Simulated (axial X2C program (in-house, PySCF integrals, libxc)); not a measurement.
# Run report: RaS⁺, relativistic diatomic calculation

System: RaS⁺, single determinant with Ω = 3/2.
Method: PBE0, two-component X2C with atomic mean-field Coulomb and Gaunt terms, Ra dyall-cv3z, S dyall-av3z (cores contracted) (axial X2C program (in-house, PySCF integrals, libxc)).

## The input
```
{"zs": [88, 16], "q": 1, "bas": ["dyall-cv3z", "dyall-av3z"], "levels": ["PBE0", "HF", "BP86"], "cc": true, "r0": 2.67, "thr": -2.0, "nmax": 90, "npts": 10, "nst": 2, "ntry": 6}
```

The line is the task of a batch: nuclear charges, charge, bases, the levels to run, a first guess of the distance and further settings. This report covers PBE0 with spin-orbit coupling. The log is that of the reference distance 2.807 Å, started from orbitals converged before.

Hardware: 1 thread of Arm Neoverse V2, 24 GiB of memory available, shared host.

Launched within a batch (the task file carries these settings):
```bash
python <driver script> task.json out
```

## Output
```
two-component X2C + atomic mean field  PBE0
basis functions 241  fitting functions 1255  grid points 5084
iter        total energy     max residual
   1     -25398.262840356     3.70e-05
   2     -25398.262840356     1.59e-06
converged
one-electron -35045.89307320  Coulomb 9881.71931523  exact exchange -116.53354689  xc functional -356.91107725  nuclear repulsion 265.43694798  atomic mean-field constant -26.08140622
```

## The points of the curve

```tsv
R (Å)	E (hartree)	dipole (D; origin at the first atom, positive when the second is positive)	highest filled (eV)	lowest empty (eV)
2.639	−25398.257946	−4.66	−10.71	−8.25
2.723	−25398.261819	−5.09	−10.46	−8.02
2.807	−25398.262840	−5.49	−10.23	−7.81
2.905	−25398.261324	−5.94	−9.99	−7.57
3.003	−25398.257676	−6.36	−9.77	−7.36
```

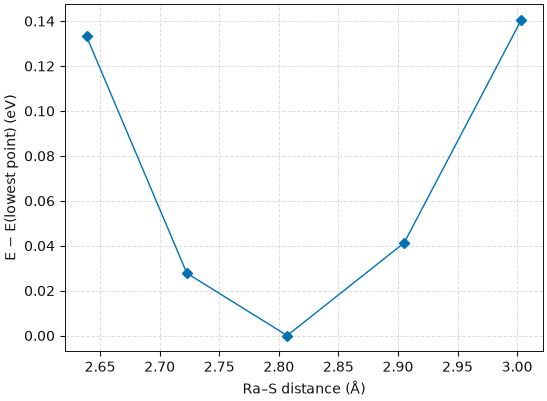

**Figure 1.** Energy at 5 bond lengths, for one set of occupations held fixed; the line joins the points. A polynomial of degree 3 through 5 points gives rₑ = 2.801 Å, ωₑ = 286.7 cm⁻¹ and Bₑ = 0.07673 cm⁻¹. The minimum lies 2.74 eV below Ra⁺ + S, each computed as one determinant at the same level.

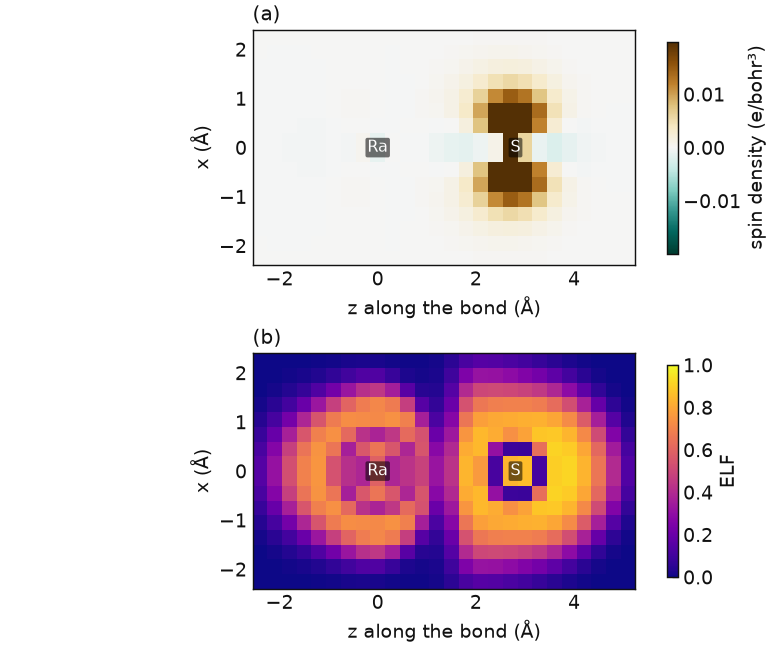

**Figure 2.** (a) spin density; (b) electron localisation function, in a plane that holds the axis, at 2.81 Å, on points 0.3 Å apart (one half computed, the other mirrored); the structure near the nuclei is finer than these points.

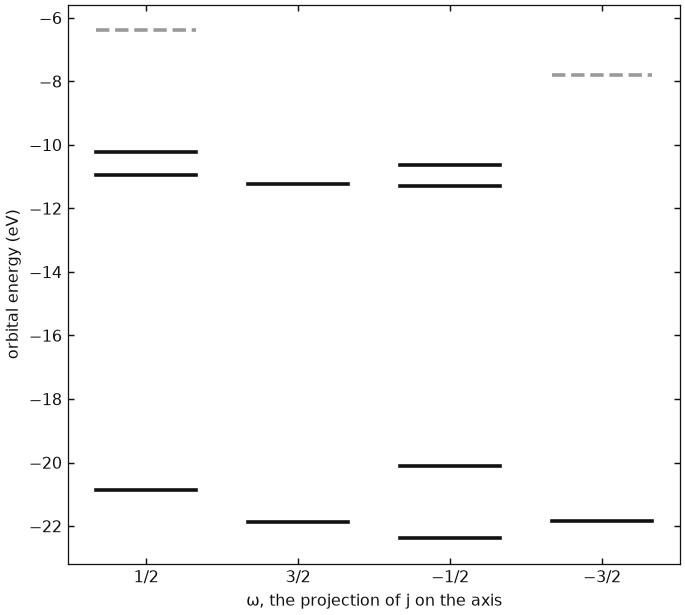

**Figure 3.** Orbital energies near the frontier at 2.81 Å, filled (solid) and empty (dashed). The highest filled spinor (1/2; 84 % S p, 10 % Ra d) lies at −10.23 eV, the lowest empty one (−3/2; 79 % S p, 16 % Ra d) at −7.81 eV.

## Summary

- outcome: converged
- bond length rₑ: 2.801 Å
- ωₑ: 286.7 cm⁻¹
- energy at the minimum: −25398.26285 hartree
- depth below the fragments: 2.74 eV
- wall time: 13 s
- peak memory: 1.1 GiB

## Remarks

Caveats: 5 of the 10 points asked for were kept.
